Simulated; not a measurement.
## Electronic structure of Cl2GaH6NSi2 in real space

```xyz
12

Cl    0.6891    0.3877   -2.2092
Cl    4.8033    2.1989    0.9846
Ga    3.0303    1.3753    1.8958
N     1.8336    0.8588    0.6005
Si    0.2943    0.1548    1.0949
Si    2.2813    1.0938   -1.0717
H    -0.8698    0.9744    0.6506
H     0.1318   -1.2461    0.6099
H     0.3216    0.1397    2.5915
H     2.4613    2.5283   -1.4151
H     3.4783    0.3012   -1.4555
H     2.8725    1.2722    3.4282
```

Geometry: PBE0-D4/def2-SVP.

Method: isolated molecule in a Gaussian basis; Kohn-Sham density functional theory, functional PBE0.

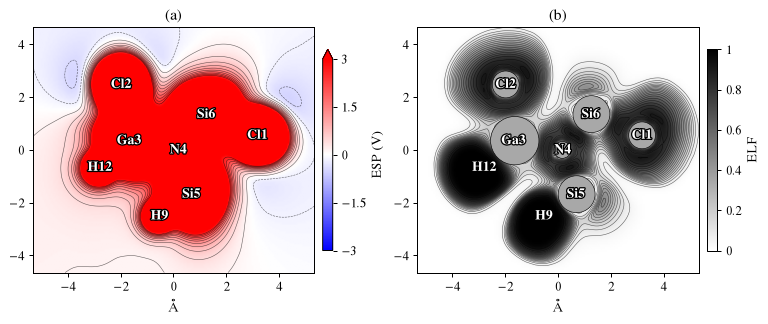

Figure 1. (a) molecular electrostatic potential; (b) electron localisation function on the plane of atoms Cl2, Ga3 and H12. Grey discs cover the atomic cores in the ELF map.

Interpret the plot.

The section cuts through Cl, Ga, N, Si and H sites. Si–N (1.75 Å): the ELF peaks at about 0.90 between the atoms, as expected for a shared but strongly polarised pair. Ga–N (1.84 Å): the ELF peaks at about 0.85 in the valence shell of N, 0.6 Å from its nucleus, and is about 0.35 at the midpoint. Si–Cl (2.08 Å): the ELF peaks at about 0.90 between the atoms (a polar covalent bond). Ga–Cl (2.16 Å): the ELF peaks at about 0.85 in the valence shell of Cl, 0.8 Å from its nucleus, and is about 0.55 at the midpoint. Si–H (1.50 Å): the ELF climbs to about 1 towards the hydrogen, as it does in any bond to H. The ELF also peaks beside Cl1 and Cl2, away from the bonds: lone-pair regions. In this plane, outside the dense part of the molecule, the potential is most negative (−0.5 V) near Cl1.

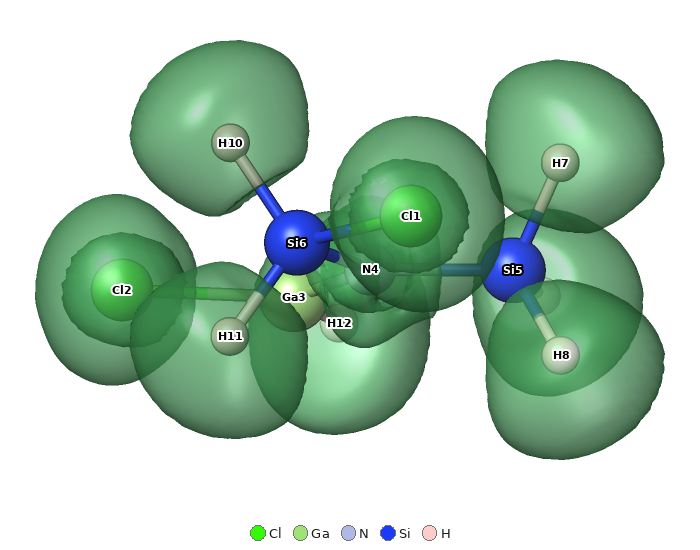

Figure 2. Isosurface of the ELF at 0.8 (green), seen from one side. Core shells and regions of very low density are left out.

Where are the electrons localised?

The ELF exceeds this value in six regions around hydrogen nuclei, one region on Cl in which the atom's valence shell and bonds are merged, one region on N in which the atom's valence shell and bonds are merged and one region wrapped around Cl (its valence shell).

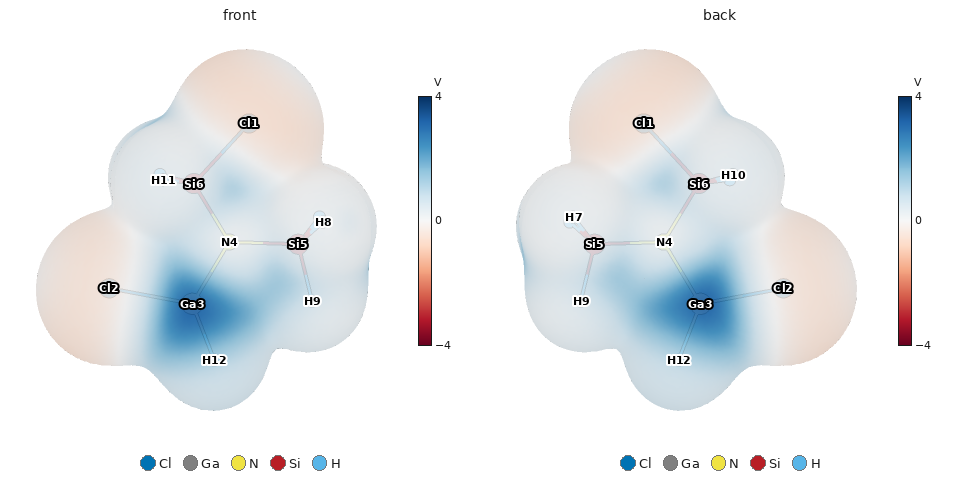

Figure 3. The electrostatic potential painted on the density surface at 0.002 e/bohr³, seen from the front and from behind; the colour scale runs from red (negative) to blue (positive).

Where is the surface potential most negative and most positive?

The most negative region (about −0.5 V, or −12 kcal/mol for a unit charge) lies over Cl1 and Cl2, the most positive (about +3.0 V, or +69 kcal/mol for a unit charge) over Ga3.

How polar is the molecule by this calculation?

Its dipole moment is 2.04 D.

Time and hardware: the run behind this (12 atoms in its input) took 15 s (wall time) on 2 threads of Arm Neoverse V1. Command: `dft run input.yaml --threads 2 --pin off --max-ram 6090MiB --events-out events.jsonl --progress --plain --runs-dir runs`. The host was shared with other jobs. The program was a development build.
